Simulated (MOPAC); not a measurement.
**CHClI (SMILES Cl[CH]I): PM3**

What is the adiabatic ionisation energy of CHClI at PM3? 

The results are computed with MOPAC 23.2.5.

24 further runs of the same task are left out: 24 set aside as unsound or not needed.

## Step 1: The molecule

The species is CHClI (4 atoms), meant as a doublet with charge 0. As SMILES, `Cl[CH]I`. All atoms were displaced at random from a relaxed shape. The run starts from this shape.

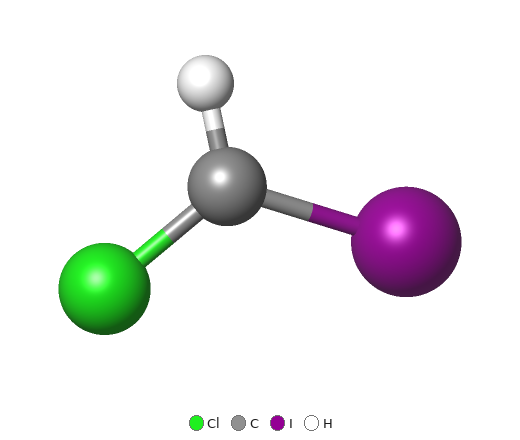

The structure, seen from a chosen angle (chlorine green, carbon grey, iodine purple, hydrogen white).

## Step 2: A geometry optimisation at PM3

Input file chcli.mop:

```
gnorm=0.01 mullik cycles=300 precise disp pm3 threads=1 aux(precision=6)
CHClI, PM3

Cl -1.536086 1 0.086751 1 -0.637483 1
C 0.000728 1 0.215405 1 0.038199 1
I 0.933841 1 -1.423495 1 0.825108 1
H 0.636591 1 1.065814 1 -0.279106 1
```

The run is started by

```bash
$ mopac chcli.mop
```

chcli.out, cut to the lines that bear on the results:

```text
MOPAC v23.2.5
PM3 CALCULATION RESULTS
[...]
 *  GNORM      - EXIT WHEN GRADIENT NORM DROPS BELOW 0.010
[...]
           Empirical Formula: C H Cl I  =     4 atoms
      MOLECULAR POINT GROUP   :   C1
[...]
 CYCLE:     1 TIME:   0.008 TIME LEFT:  2.00D  GRAD.:    74.775 HEAT:  43.78022
[...]
 CYCLE:    17 TIME:   0.008 TIME LEFT:  2.00D  GRAD.:     0.003 HEAT:  36.15275
[...]
     SCF FIELD WAS ACHIEVED
[...]
                              SUM =         36.15275 KCAL/MOL = FINAL HEAT OF FORMATION
          TOTAL ENERGY            =       -738.28004 EV
          ELECTRONIC ENERGY       =      -1476.25056 EV
          CORE-CORE REPULSION     =        737.97053 EV
          COSMO AREA              =        105.55 SQUARE ANGSTROMS
          COSMO VOLUME            =         92.65 CUBIC ANGSTROMS
          GRADIENT NORM           =          0.00297          =       0.00149 PER ATOM
          IONIZATION POTENTIAL    =          8.837181 EV
          ALPHA SOMO LUMO (EV)    =         -8.837 -0.911
          BETA  SOMO LUMO (EV)    =         -9.430 -0.146
          NO. OF ALPHA ELECTRONS  =         10
          NO. OF BETA  ELECTRONS  =          9
          MOLECULAR WEIGHT        =        175.3764         POINT GROUP:  Cs
[...]
                             CARTESIAN COORDINATES
   1   Cl       -1.420141991    -0.014725861    -0.538354737
   2    C        0.064465475     0.217657011    -0.047424858
   3    I        0.850302948    -1.375576556     0.784850390
   4    H        0.666292941     1.122194411    -0.119712771
           Empirical Formula: C H Cl I  =     4 atoms
      MOLECULAR POINT GROUP   :   Cs
[...]
              NET ATOMIC CHARGES AND DIPOLE CONTRIBUTIONS
  ATOM NO.   TYPE          CHARGE      No. of ELECS.   s-Pop       p-Pop
    1         Cl           0.233062        6.7669     1.96987     4.79707
    2          C          -0.404059        4.4041     1.32448     3.07958
    3          I           0.015777        6.9842     1.97990     5.00432
    4          H           0.155220        0.8448     0.84478
 DIPOLE           X         Y         Z       TOTAL
 POINT-CHG.    -1.154     0.294    -0.540     1.307
 HYBRID         0.617     0.169     0.179     0.665
 SUM           -0.536     0.463    -0.362     0.795
[...]
                    (S**2)  =    0.769271
[...]
 * JOB ENDED NORMALLY *
[...]
```

Wall time 0.1 s (1 thread of Arm Neoverse N1, shared host).

Step by step:

| step | energy from the first frame kept (eV) | largest force (eV/Å) |
| --- | --- | --- |
| 0 | 0.0000 | 2.3250 |
| 1 | -0.2283 | 0.8342 |
| 2 | -0.2404 | 1.6029 |
| 3 | -0.2884 | 0.7644 |
| 4 | -0.3062 | 0.5252 |
| 5 | -0.3249 | 0.3158 |
| 6 | -0.3294 | 0.1877 |
| 7 | -0.3303 | 0.0642 |
| 8 | -0.3306 | 0.0380 |
| 9 | -0.3307 | 0.0134 |
| 10 | -0.3307 | 0.0051 |
| 11 | -0.3308 | 0.0049 |
| 12 | -0.3308 | 0.0108 |
| 13 | -0.3308 | 0.0042 |
| 14 | -0.3308 | 0.0014 |
| 15 | -0.3308 | 0.0005 |
| 16 | -0.3308 | 0.0001 |

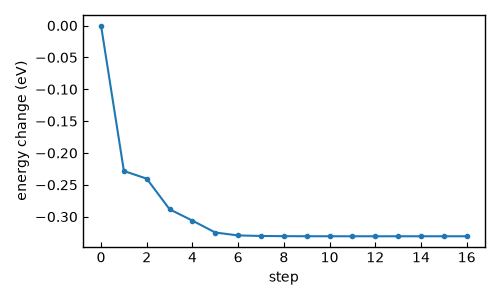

Energy along the run.

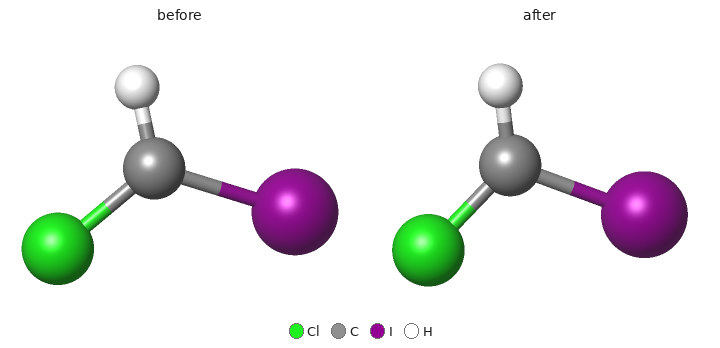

Before and after, at one scale.

After the run. Bond lengths: Cl1–C2 1.581 Å, C2–I3 1.962 Å, C2–H4 1.089 Å. Angles: Cl1–C2–I3 112.9°, Cl1–C2–H4 128.4°, I3–C2–H4 118.8°.

## Step 3: The singlet cation: a geometry optimisation at PM3

Input file run.mop:

```
DISP CHARGE=1 GNORM=0.05 CYCLES=300 PM3 THREADS=1 AUX(PRECISION=6)
CHClI charge 1

Cl -1.420142 1 -0.014726 1 -0.538355 1
C 0.064465 1 0.217657 1 -0.047425 1
I 0.850303 1 -1.375577 1 0.784850 1
H 0.666293 1 1.122194 1 -0.119713 1
```

The run is started by

```bash
$ mopac run.mop
```

run.out, cut to the lines that bear on the results:

```text
MOPAC v23.2.5
PM3 CALCULATION RESULTS
[...]
 *  GNORM      - EXIT WHEN GRADIENT NORM DROPS BELOW 0.050
[...]
           Empirical Formula: C H Cl I  =     4 atoms
      MOLECULAR POINT GROUP   :   Cs
[...]
 CYCLE:     1 TIME:   0.000 TIME LEFT:  2.00D  GRAD.:    92.773 HEAT:  229.0179
[...]
 CYCLE:    11 TIME:   0.008 TIME LEFT:  2.00D  GRAD.:     0.033 HEAT:  225.5626
[...]
     SCF FIELD WAS ACHIEVED
[...]
                              SUM =        225.56255 KCAL/MOL = FINAL HEAT OF FORMATION
          TOTAL ENERGY            =       -730.06645 EV
          ELECTRONIC ENERGY       =      -1478.95369 EV
          CORE-CORE REPULSION     =        748.88724 EV
          COSMO AREA              =        104.88 SQUARE ANGSTROMS
          COSMO VOLUME            =         91.76 CUBIC ANGSTROMS
          GRADIENT NORM           =          0.03336          =       0.01668 PER ATOM
          IONIZATION POTENTIAL    =         14.089888 EV
          HOMO LUMO ENERGIES (EV) =        -14.090 -7.335
          NO. OF FILLED LEVELS    =          9
          MOLECULAR WEIGHT        =        175.3764         POINT GROUP:  Cs
[...]
                             CARTESIAN COORDINATES
   1   Cl       -1.408313132     0.021429563    -0.545825591
   2    C        0.016912129     0.140491750    -0.040164528
   3    I        0.862273535    -1.365981066     0.786272069
   4    H        0.625973113     1.066465457    -0.116426662
           Empirical Formula: C H Cl I  =     4 atoms
      MOLECULAR POINT GROUP   :   Cs
[...]
              NET ATOMIC CHARGES AND DIPOLE CONTRIBUTIONS
  ATOM NO.   TYPE          CHARGE      No. of ELECS.   s-Pop       p-Pop
    1         Cl           0.761625        6.2384     1.96862     4.26975
    2          C          -0.549751        4.5498     1.38422     3.16553
    3          I           0.597037        6.4030     1.99229     4.41067
    4          H           0.191090        0.8089     0.80891
 DIPOLE           X         Y         Z       TOTAL
 POINT-CHG.    -3.802     1.420    -1.929     4.494
 HYBRID         0.695     0.363     0.145     0.797
 SUM           -3.107     1.783    -1.784     4.002
[...]
 * JOB ENDED NORMALLY *
[...]
```

Run time: 0.06 s. Hardware: 1 thread of Arm Neoverse N1, shared host.

The path in brief:

| step | energy from the first frame kept (eV) | largest force (eV/Å) |
| --- | --- | --- |
| 0 | 0.0000 | 2.9503 |
| 1 | -0.0957 | 1.3289 |
| 2 | -0.1314 | 0.5496 |
| 3 | -0.1377 | 0.8368 |
| 4 | -0.1470 | 0.2410 |
| 5 | -0.1496 | 0.0720 |
| 6 | -0.1498 | 0.0262 |
| 7 | -0.1498 | 0.0097 |
| 8 | -0.1498 | 0.0073 |
| 9 | -0.1498 | 0.0038 |
| 10 | -0.1498 | 0.0008 |

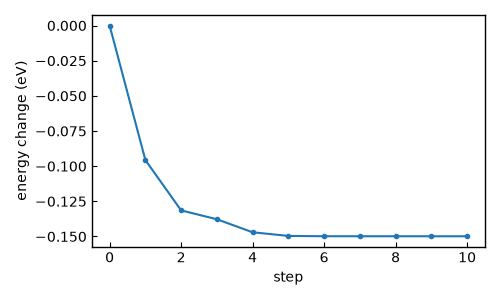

Energy along the run.

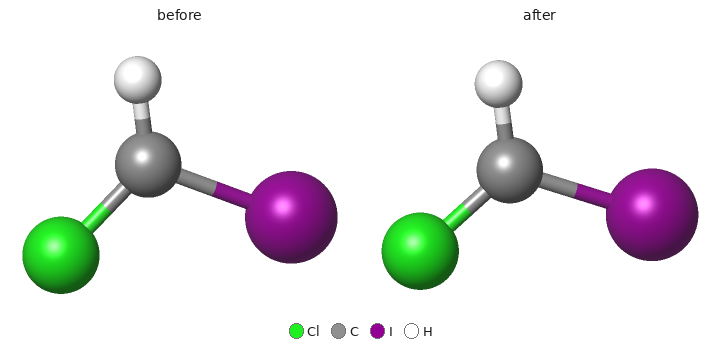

Before and after, at one scale.

After the run. Bond lengths: Cl1–C2 1.517 Å, C2–I3 1.915 Å, C2–H4 1.111 Å. Angles: Cl1–C2–I3 119.8°, Cl1–C2–H4 123.9°, I3–C2–H4 116.3°.

## Step 4: Results

At PM3:

```
                                                               quantity           value
                                    run 1, PM3: total energy at the end    -27.13129 Eh
                                              run 1, PM3: dipole moment          0.80 D
                                 run 1, PM3: HOMO energy (over α and β)        -8.84 eV
                                 run 1, PM3: LUMO energy (over α and β)        -0.91 eV
                                          run 1, PM3: heat of formation   36.2 kcal/mol
                                                       run 1, PM3: ⟨S²⟩           0.769
                                singlet cation: total energy at the end    -26.82945 Eh
                                            singlet cation: HOMO energy       -14.09 eV
                                            singlet cation: LUMO energy        -7.33 eV
                                          singlet cation: HOMO–LUMO gap         6.75 eV
                                      singlet cation: heat of formation  225.6 kcal/mol
adiabatic ionisation energy (to the singlet cation, no zero-point term)        8.214 eV
```

In words: The adiabatic ionisation energy (to the singlet cation, no zero-point term) is 8.21 eV (792 kJ/mol). The optimisation (run 1, PM3) took 16 steps and changed the energy by -0.331 eV. Mulliken charges (run 1, PM3) run from -0.53 on C2 to +0.27 on H4. The optimisation (singlet cation) took 10 steps and changed the energy by -0.150 eV.
